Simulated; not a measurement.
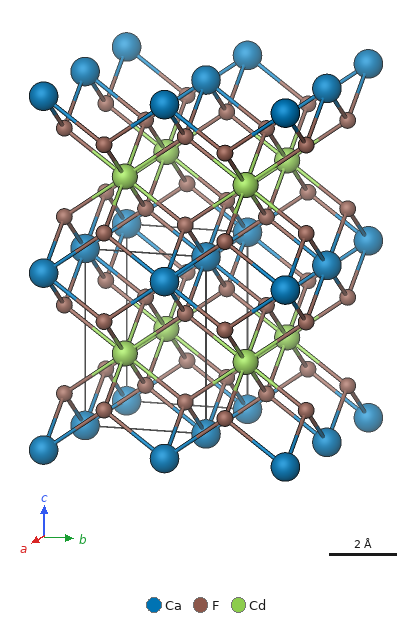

Figure 1. The input geometry (ball-and-stick view of the cell of the calculation, repeated 2 × 2 × 2, seen slightly off an axis). An atom can appear more than once, as a periodic image. Near neighbours in the periodic cell (some may lie outside the picture): Ca has 8 F at 2.34 Å; F has 2 Ca at 2.34 Å and 2 Cd at 2.34 Å; Cd has 8 F at 2.34 Å.

# Phonon calculation, with input and output: CaCdF$_{4}$

The run: phonon calculation of CaCdF$_{4}$ (6 atoms in the cell). Method and program: DFT, PBEsol, plane waves, PAW, no spin polarisation.

The structure was built on a prototype by a generator; it need not be a known phase. The geometry comes from this level: PBEsol.

**Input file**
```yaml
crystal:
  lattice:
    - [3.8224227235, 0.0, 0.0]
    - [0.0, 3.8224227235, 0.0]
    - [0.0, 0.0, 5.4044670565]
  atoms:
    - { symbol: Ca, position: [0.0, 0.0, 0.0] }
    - { symbol: F, position: [0.0, 0.5, 0.7498949388] }
    - { symbol: F, position: [0.0, 0.5, 0.2501050612] }
    - { symbol: Cd, position: [0.5, 0.5, 0.5] }
    - { symbol: F, position: [0.5, 0.0, 0.2501050612] }
    - { symbol: F, position: [0.5, 0.0, 0.7498949388] }
kpoints:
  mp_grid: { grid: [6, 6, 4] }
hamiltonian:
  xc: pbesol
scf:
  occupations: { method: fixed }
phonons:
  method: dfpt
  dielectric: true
  qpoints: [[0, 0, 0]]
  rigid_motions: translations
```

Machine: 4 threads of AMD EPYC (Zen 5), 16 GiB of memory available, shared host.

Launch command:
```bash
dft run input.yaml --threads 4 --pin off --max-ram 6451MiB --backend cpu --events-out ev --progress --plain --runs-dir out
```

**What the program printed**
```
Engine: dft, x86_64-unknown-linux-gnu
Pseudopotentials: kind: paw
Pseudopotential: Ca, paw, valence charge 10, recommended cutoff 420 eV (normal), Ca.paw
Pseudopotential: F, paw, valence charge 7, recommended cutoff 420 eV (normal), F.paw
Pseudopotential: Cd, paw, valence charge 20, recommended cutoff 420 eV (normal), Cd.paw
Functional definition: PBEsol
  exchange = pbesol_x
  correlation = pbesol_c
Crystal: 6 atoms, lattice volume = 78.964 Å³
Basis set: ecut = 420 eV, 1523 PW (Γ), exchange–correlation on 54×54×80 points (8 copies of the dense FFT grid, shifted against one another)
Bands: 35, of which v1, the nominal top of the filled ones, is band 29 counted from 1 (28 counted from 0)
Symmetry: 16 space group operations
k-points: 76 of 144 (irreducible under 1 space group operation, time reversal used)
Non-local potential: Ca, projectors of the file, l = 0: 3, l = 1: 2, l = 2: 2
Non-local potential: F, projectors of the file, l = 0: 2, l = 1: 2, l = 2: 1
Non-local potential: Cd, projectors of the file, l = 0: 3, l = 1: 2, l = 2: 2, l = 3: 1
PAW form: soft (Blöchl's): semilocal exchange-correlation on the pseudo side does not see the compensation charge
PAW frozen core: Ca, regenerated for the run's functional, and the local potential with it (the file was generated under x = pbe(κ = 0.804, μ = 0.2195149727645171), c = pbe(β = 0.06672455060314922))
PAW frozen core: F, regenerated for the run's functional, and the local potential with it (the file was generated under x = pbe(κ = 0.804, μ = 0.2195149727645171), c = pbe(β = 0.06672455060314922))
PAW frozen core: Cd, regenerated for the run's functional, and the local potential with it (the file was generated under x = pbe(κ = 0.804, μ = 0.2195149727645171), c = pbe(β = 0.06672455060314922))
PAW one-centre angular grid: Ca, 110 points (default); XC on 64 Gauss nodes
PAW one-centre angular grid: F, 110 points (default); XC on 64 Gauss nodes
PAW one-centre angular grid: Cd, 590 points (default); XC on 64 Gauss nodes
Initial density: superposition of atomic densities (neutral atoms: chi_scale 0, normalization atom), corrected by the library's trained network
Initial wavefunctions: pseudopotential atomic-orbital guess
Functional: x = pbesol(κ = 0.804, μ = 0.12345679012345678), c = pbesol(β = 0.046)
SCF iter   1: F=—  HF=-13186.771220 eV  |F-HF|=—  |Δ(HF+E_count)|=         —  Δρ=1.53e-2  dr2=1.19e-1  ethr=1.77e-3  ⟨swp⟩=5.2  Hψ=9442  notcnv=0  defer=282
preconditioner: auto → Resta (q_TF=auto, 2.592 Å⁻¹)  ε∞=4.2  [insulator: Δε(μ)=3.970 eV  Ē_g=16.186 eV  n_scr=20 (ndim 8)  ℏωp=29.0 eV  f_vac=0.129  ε∞_Penn≈4.2]
SCF iter   2: F=—  HF=-13186.736345 eV  |F-HF|=—  |Δ(HF+E_count)|=   3.49e-2  Δρ=2.67e-3  dr2=2.48e-3  ethr=2.06e-4  ⟨swp⟩=2.0  Hψ=5090  notcnv=0  defer=286
SCF iter   3: F=—  HF=-13186.736067 eV  |F-HF|=—  |Δ(HF+E_count)|=   2.78e-4  Δρ=1.13e-3  dr2=6.91e-4  ethr=4.28e-6  ⟨swp⟩=3.2  Hψ=4686  notcnv=0  defer=304
SCF iter   4: F=—  HF=-13186.736113 eV  |F-HF|=—  |Δ(HF+E_count)|=   4.67e-5  Δρ=4.61e-4  dr2=1.29e-4  ethr=1.19e-6  ⟨swp⟩=2.2  Hψ=2940  notcnv=0  defer=304
SCF iter   5: F=—  HF=-13186.736117 eV  |F-HF|=—  |Δ(HF+E_count)|=   3.71e-6  Δρ=8.09e-5  dr2=6.40e-6  ethr=2.22e-7  ⟨swp⟩=2.7  Hψ=4803  notcnv=0  defer=287
SCF iter   6: F=—  HF=-13186.736119 eV  |F-HF|=—  |Δ(HF+E_count)|=   2.51e-6  Δρ=2.01e-5  dr2=5.19e-7  ethr=1.10e-8  ⟨swp⟩=2.1  Hψ=3700  notcnv=0  defer=223
SCF iter   7: F=—  HF=-13186.736111 eV  |F-HF|=—  |Δ(HF+E_count)|=   8.00e-6  Δρ=4.44e-6  dr2=1.85e-8  ethr=8.95e-10  ⟨swp⟩=2.0  Hψ=4136  notcnv=0  defer=173
SCF iter   8: F=—  HF=-13186.736112 eV  |F-HF|=—  |Δ(HF+E_count)|=   7.81e-8  Δρ=8.36e-7  dr2=4.73e-10  ethr=3.19e-11  ⟨swp⟩=2.0  Hψ=4225  notcnv=0  defer=176
SCF iter   9: F=-13186.736112 eV  HF=-13186.736112 eV  |F-HF|=1.82e-11  |Δ(HF+E_count)|=   1.63e-9  Δρ=1.85e-7  dr2=2.55e-11  ethr=1.00e-12  ⟨swp⟩=13.3  Hψ=17032  notcnv=0
SCF 1 converged in 9 iterations: F = -13186.736112 eV  dr2 = 2.55e-11
  greatest PAW one-centre occupation: 1.000 electrons in one spin orbital (limit 2), on the Cd atom at site 3 (counted from 0), in its partial waves of l = 1
DFPT response loops at Γ: preconditioner auto → Resta (q_TF=auto, 2.592 Å⁻¹)  ε∞=3.8 (no band partly filled); β = 1.00, the filter's whole step (`scf.mixing.beta` (0.50) is not read by the response loops at its default; to damp them type it under 1.00, their step now; it binds the ground state too); Broyden in place of MSR1
── the response to a field inside a basis, on 6×6×4 k-points: an SCF that follows is theirs, and a resumed run solves both again ──
Bands: 30, of which v1, the nominal top of the filled ones, is band 29 counted from 1 (28 counted from 0)
k-points: 12 of 144
Initial density: handed on by an earlier stage of this run
Initial wavefunctions: pseudopotential atomic-orbital guess (no wavefunctions were taken with the density)
Eigensolver: Dense (12 Hₖ)
SCF iter   1: F=—  HF=-13186.669386 eV  |F-HF|=—  |Δ(HF+E_count)|=         —  Δρ=6.62e-4  dr2=8.33e-5  ethr=1.00e-1
preconditioner: auto → Resta (q_TF=auto, 2.592 Å⁻¹)  ε∞=5.5  [insulator: Δε(μ)=4.653 eV  Ē_g=13.608 eV  n_scr=20 (ndim 8)  ℏωp=29.0 eV  f_vac=0.127  ε∞_Penn≈5.5]
SCF iter   2: F=—  HF=-13186.669388 eV  |F-HF|=—  |Δ(HF+E_count)|=   1.46e-6  Δρ=2.29e-4  dr2=1.83e-5  ethr=1.44e-7
SCF iter   3: F=—  HF=-13186.669395 eV  |F-HF|=—  |Δ(HF+E_count)|=   6.63e-6  Δρ=1.23e-4  dr2=4.45e-6  ethr=3.15e-8
SCF iter   4: F=-13186.669397 eV  HF=-13186.669397 eV  |F-HF|=4.71e-8  |Δ(HF+E_count)|=   2.51e-6  Δρ=9.04e-6  dr2=4.21e-8  ethr=7.67e-9
SCF 1 converged in 4 iterations: F = -13186.669397 eV  dr2 = 4.21e-8
DFPT response loops at Γ: preconditioner auto → none (the input reference at scf.mixing.eps_inf says where Resta's filter doesn't serve); β = 0.50; Broyden in place of MSR1
SCF converged after 9 iterations
Free energy (F): -13186.736112 eV
Harris-Foulkes:  -13186.736112 eV  (|F-HF|=1.82e-11)
Internal energy: -13186.736112 eV  (E = F + TS)
E sigma→0 (E₀):  -13186.736112 eV
Fermi energy:    5.069484 eV
--- Per-component energies (eV) ---
  E_band       = -679.903240
  E_kinetic    = 1609.495789
  E_local      = -6311.976397  (includes V_loc(G=0)·N_el)
  E_nonlocal   = 399.954162
  E_hartree    = 2646.568054
  E_xc         = -625.876631
  E_vxc        = -797.138978  (∫ρ·V_xc dr)
  E_paw        = -5628.828772  (= ΣΔE_a)
  E_vpaw       = -873.382266  (= ΣTr[D̂ρ^β])
  E_aug_tail   = 0.008097  (compensation charges beyond the density's cutoff)
  E_ewald      = -5276.710937
  E_core_change = 0.630525  (= ΣΔE_core)
  E_smearing   = -0.000000  (= −TS)
  E_closure    = 0.000000  (closes the sum)
  Σ components = -13186.736112   (vs F -13186.736112, Δ=0.00e0)
--- Band table (eV; the first three rows and the last of 76) ---
  k-point 0: bands = ["-93.2537", "-54.3955", "-54.3862", "-54.3862", "-30.9771", "-15.4284", "-15.3915", "-14.8094", "-14.4562", "-12.0967", "-12.0967", "-11.6368", "-0.1939", "-0.1939", "-0.0242", "0.0736", "0.6955", "1.8945", "2.4695", "2.4695", "3.3067", "3.3067", "3.6573", "4.2292", "4.2673", "4.2673", "4.5967", "4.8824", "4.8824", "9.2134", "13.2426", "14.3835", "15.1832", "15.2890", "15.9483"]
  k-point 1: bands = ["-93.2537", "-54.3955", "-54.3862", "-54.3862", "-30.9770", "-15.5520", "-15.2582", "-14.7601", "-14.5102", "-12.0966", "-12.0966", "-11.6544", "-0.1881", "-0.1881", "0.0664", "0.1751", "0.6957", "2.0918", "2.3428", "2.3428", "3.5118", "3.5118", "3.5263", "3.7060", "4.2415", "4.2415", "4.5905", "4.8249", "4.8249", "9.7445", "13.1829", "14.0830", "14.3800", "15.2624", "15.9016"]
  k-point 2: bands = ["-93.2537", "-54.3955", "-54.3862", "-54.3862", "-30.9770", "-15.6076", "-15.1928", "-14.6470", "-14.6278", "-12.0965", "-12.0965", "-11.6720", "-0.1821", "-0.1821", "0.1639", "0.2768", "0.6958", "2.2440", "2.2440", "2.6731", "2.8312", "3.3901", "3.7319", "3.7319", "4.1723", "4.1723", "4.5863", "4.7687", "4.7687", "10.4251", "12.5079", "13.9177", "14.3765", "15.3410", "15.8576"]
  k-point 75: bands = ["-93.2536", "-54.3952", "-54.3874", "-54.3874", "-30.9494", "-15.2881", "-15.2881", "-14.9449", "-14.9449", "-12.1452", "-11.6830", "-11.6830", "0.1710", "0.3460", "0.3951", "0.5775", "0.5775", "1.5412", "1.6027", "2.2914", "3.0834", "3.0834", "3.1385", "3.9579", "3.9579", "4.3343", "4.4714", "4.5363", "5.0695", "12.9284", "13.1135", "14.3689", "14.3689", "14.5798", "15.7473"]
--- Phonons (Γ-DFPT): 7 representative perturbations + reference, on 76 of 144 k-points (Σ response iterations 26) ---
  k mesh reduced under 1 symmetry operation, with k and −k counted as one. Each operation leaves every solved perturbation unchanged. A smaller set is not considered because the run solves the response to a homogeneous field
  ASR residual: 6.835e-5 → 0.000e0 eV/Å²; symmetrization residual: 5.828e-6 eV/Å²
  ASR residual per site (eV/Å²): 8.51e-6 6.84e-5 6.84e-5 2.74e-5 6.84e-5 6.84e-5
  Γ frequencies (cm⁻¹): 0.00 0.00 0.00 109.78 136.17 136.17 149.97 149.97 208.24 240.27 240.27 277.18 305.21 305.21 308.63 332.71 332.71 390.18
  ε∞ (high-frequency dielectric tensor):
        2.592395     0.000000     0.000000
        0.000000     2.592395     0.000000
        0.000000     0.000000     2.577567
  ε⁰ (static dielectric tensor: ions relaxed, cell fixed):
        8.555448     0.000000     0.000000
        0.000000     8.555448    -0.000000
        0.000000    -0.000000     8.543269
  ε⁰ − ε∞ (ionic part):
        5.963054     0.000000     0.000000
        0.000000     5.963054    -0.000000
        0.000000    -0.000000     5.965702
  softest optical mode at Γ: 109.78 cm⁻¹; the repairs (sum rule, projections) moved no ω² at Γ by more than (1.57 cm⁻¹)²
  Born effective charges Z* (e; rows j = field, columns β = displacement):
    site 0:
         2.37153    0.00000    0.00000
         0.00000    2.37153    0.00000
        -0.00000    0.00000    2.56643
    site 1:
        -1.26725   -0.00000    0.00000
        -0.00000   -1.16324   -0.00000
         0.00000   -0.00000   -1.21150
    site 2:
        -1.26725   -0.00000    0.00000
        -0.00000   -1.16324   -0.00000
         0.00000   -0.00000   -1.21150
    site 3:
         2.48947    0.00000    0.00000
         0.00000    2.48947    0.00000
        -0.00000   -0.00000    2.27958
    site 4:
        -1.16324    0.00000   -0.00000
        -0.00000   -1.26725    0.00000
        -0.00000    0.00000   -1.21150
    site 5:
        -1.16324    0.00000   -0.00000
        -0.00000   -1.26725    0.00000
        -0.00000    0.00000   -1.21150
  Z* charge neutrality: 2.408e-3 e pre-enforcement
  solved inside a basis spanned on kpoints, on 6×6×4 k-points, its susceptibility summed on 10×10×6: ε∞ is read to err by 5.0e-3, Z* by 2.4e-2 e (field_mesh: kpoints solves on kpoints); Z* is corrected for what the basis lacks
  optical modes at Γ without the LO–TO term, one row a degenerate level:
      ω (cm⁻¹)  modes    IR ((D/Å)²/amu)
        109.78      1             0.0000
        136.17      2             1.0332
        149.97      2             0.0000
        208.24      1             6.4549
        240.27      2            22.1816
        277.18      1             5.5326
        305.21      2             0.0000
        308.63      1             0.0000
        332.71      2             0.1775
        390.18      1             0.0000
  optical modes at Γ + LO–TO along q̂ = [1.0000, 0.0000, 0.0000]:
      ω (cm⁻¹)  modes    IR ((D/Å)²/amu)
        109.78      1             0.0000
        136.17      1             0.5166
        140.95      1             0.0305
        149.97      2             0.0000
        208.24      1             6.4549
        240.27      1            11.0908
        277.18      1             5.5326
        305.21      2             0.0000
        308.63      1             0.0000
        331.61      1             0.0536
        332.71      1             0.0888
        390.18      1             0.0000
        423.08      1            11.6120
  optical modes at Γ + LO–TO along q̂ = [0.0000, 1.0000, 0.0000]:
      ω (cm⁻¹)  modes    IR ((D/Å)²/amu)
        109.78      1             0.0000
        136.17      1             0.5166
        140.95      1             0.0305
        149.97      2             0.0000
        208.24      1             6.4549
        240.27      1            11.0908
        277.18      1             5.5326
        305.21      2             0.0000
        308.63      1             0.0000
        331.61      1             0.0536
        332.71      1             0.0888
        390.18      1             0.0000
        423.08      1            11.6120
  optical modes at Γ + LO–TO along q̂ = [0.0000, 0.0000, 1.0000]:
      ω (cm⁻¹)  modes    IR ((D/Å)²/amu)
        109.78      1             0.0000
        136.17      2             1.0332
        149.97      2             0.0000
        240.27      2            22.1816
        243.23      1             0.2089
        305.21      2             0.0000
        308.63      1             0.0000
        332.71      2             0.1775
        390.18      1             0.0000
        432.03      1            11.7786
--- Phonons (arbitrary-q DFPT): 1 explicit q-point ---
  q = [0, 0, 0] (of the zone-centre solve; hermiticity 1.14e-6, symmetrization 1.92e-7): -0.00 0.00 0.00 109.78 136.17 136.17 149.97 149.97 208.24 240.27 240.27 277.18 305.21 305.21 308.63 332.71 332.71 390.18
  sum rule: each row above includes the acoustic sum rule's correction from the zone centre's row sums; it moved no ω² by more than (0.99 cm⁻¹)²
```

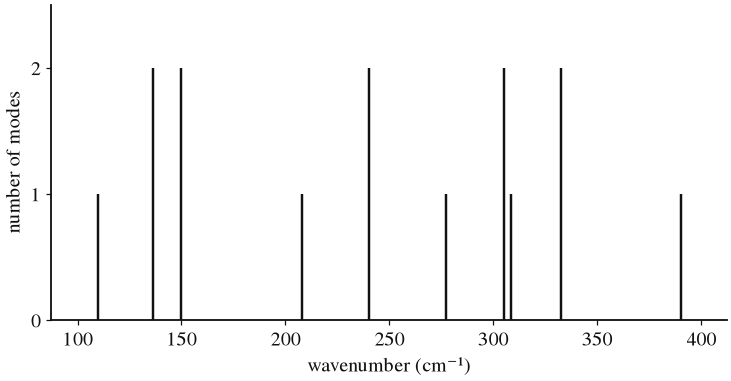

Figure 2. Optical phonons at the zone centre (no LO–TO term); neighbouring modes closer than 3 cm⁻¹ are counted in one stick. 15 modes from 110 to 390 cm⁻¹, none imaginary.

**Results in brief**

| quantity | value |
| --- | --- |
| outcome | converged |
| space group (tolerance 0.01 Å) | P4/mmm (123) |
| electrons treated | 58 |
| free energy | −13186.7361 eV |
| Fermi energy | 5.069 eV |
| gap on the k-point mesh | 4.14 eV |
| ε∞ (xx, yy, zz) | 2.59, 2.59, 2.58 |
| Born charges (mean of the diagonal) | Ca1 (2.44 e); Cd4 (2.42 e); all 4 F atoms (−1.21 e) |
| wall time | 26 s (CPU time 96 s) |
| peak memory | 1.2 GiB |
